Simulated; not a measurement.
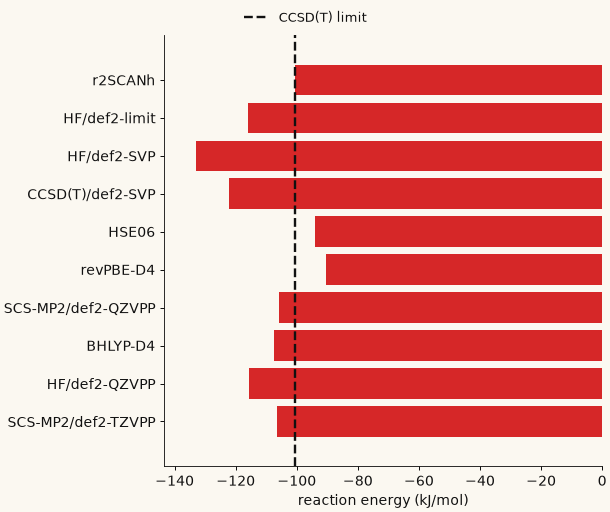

Electronic reaction energy of BSiNH₆O (NB[SiH2]O) → BSiNH₆O (OBN[SiH3]) (SMILES in brackets) at several levels (functionals in def2-TZVPP unless a basis is named), isolated molecules at PBE0-D4 triple-zeta geometries, minima by their frequencies, no zero-point or thermal terms. The line is frozen-core CCSD(T) at the basis limit (MP2 extrapolated from triple and quadruple zeta, plus CCSD(T) less MP2 in a smaller set). No dispersion term is added to r2SCANh and HSE06. The distance of HF/def2-SVP, CCSD(T)/def2-SVP, SCS-MP2/def2-QZVPP and SCS-MP2/def2-TZVPP to the limit includes basis error.

Question: What range do the values span, the line included?

Answer: From −132.8 kJ/mol (HF/def2-SVP) to −90.4 kJ/mol (revPBE-D4).

Question: Which level comes closest to the line (CCSD(T) limit), and which misses most?

Answer: Closest r2SCANh (−100.6 kJ/mol), against −100.5 kJ/mol; farthest HF/def2-SVP (−132.8 kJ/mol).

Known limits of this run: one conformer of each flexible molecule.
